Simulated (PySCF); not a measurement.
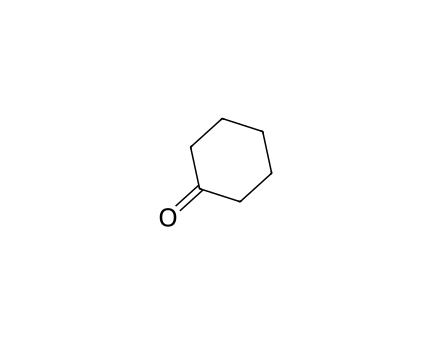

The drawing above gives the connectivity. The geometry was computed by an optimisation with PBE0-D3(BJ)/def2-SVP. No frequency run is at hand to confirm it as a minimum.

Describe the 3D structure.

Formula C₆H₁₀O. As SMILES it reads `O=C1CCCCC1`. Independent rings (smallest set): 1 of 6 members. Among its groups: ketone. The point group is Cs. Coordination: 1 C trigonal planar; 5 C tetrahedral.

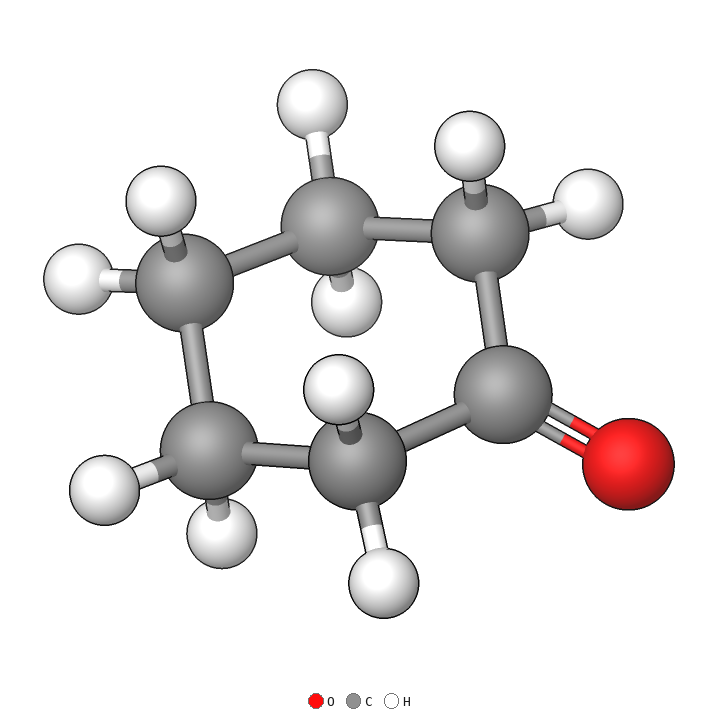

The PBE0-D3(BJ)/def2-SVP geometry optimisation behind this (17 atoms in its input) took 42 s of wall time on one thread (processor not recorded).
